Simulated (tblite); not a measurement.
**WSe$_{2}$: single-point calculation**

WSe$_{2}$ (slab, 3 atoms in the cell), computed with with the settings of its input (tblite 0.8.0).

The run did not end well. The geometry comes from this level: r2SCAN.

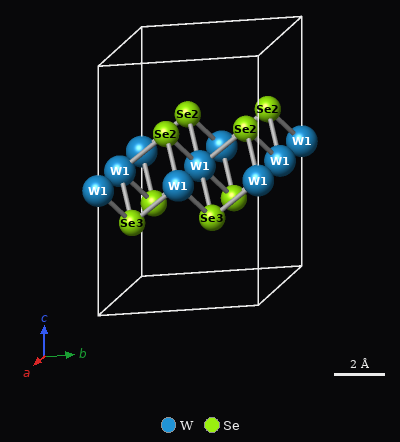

Figure 1. The structure (ball-and-stick view of the 2 × 2 repeat of the cell, with the vacuum cut short, seen slightly off an axis; atoms are numbered from 1 in the order of the input). Near neighbours in the crystal (not all of them lie inside the picture): W has 6 Se at 2.55 Å; Se has 3 W at 2.55 Å.

Input file
```python
import json
from ase import Atoms
from ase.build import make_supercell
from ase.units import Bohr, GPa, Hartree
from tblite.interface import Calculator

atoms = Atoms(['W', 'Se', 'Se'],
              cell=[[3.32784646, 0.0, 0.0], [-1.66392323, 2.88199957, 0.0], [0.0, 0.0, 30.72192972]],
              scaled_positions=[[0.0, 0.0, 0.292950348], [0.333333333, 0.666666667, 0.347397412], [0.666666667, 0.333333333, 0.238503284]],
              pbc=True)
cluster = make_supercell(atoms, [[3, 0, 0], [0, 3, 0], [0, 0, 1]])
calc = Calculator('GFN1-xTB', cluster.numbers, cluster.positions / Bohr, lattice=cluster.cell[:] / Bohr, periodic=cluster.pbc)
calc.set('temperature', 0.02 / Hartree)
calc.set('max-iter', 150)
calc.set('accuracy', 1000.0)
res = calc.singlepoint()
levels = res.get('orbital-energies') * Hartree
nv = round(res.get('orbital-occupations').sum() / 2)
cells = len(cluster) // len(atoms)
out = {'energy_per_cell': res.get('energy') * Hartree / cells, 'homo': levels[nv - 1], 'lumo': levels[nv],
       'stress': (-res.get('virial') * Hartree / cluster.get_volume() / GPa).tolist(), 'charges': res.get('charges')[:len(atoms)].tolist(), 'electrons': 2 * nv / cells}
json.dump(out, open('results.json', 'w'))
for key, value in out.items():
    print(key, value)
```

Run on 1 thread of Arm Neoverse V2, 24 GiB of memory available, shared host.

Launch command:
```bash
python run.py
```

What the program printed
```
------------------------------------------------------------
  cycle        total energy    energy error   density error
------------------------------------------------------------
      1     0.1449624891068E-01   0.0000000E+00   0.0000000E+00
------------------------------------------------------------

tblite.exceptions.TBLiteRuntimeError: (sygvd) failed to solve eigenvalue problem. info=142
```

Outcome

```csv
quantity,value
outcome,ended with an error
wall time,0.53 s
peak memory,0.099 GiB
```

What went wrong

Some settings of this run were drawn to be unusual or wrong. The run ended with an error.
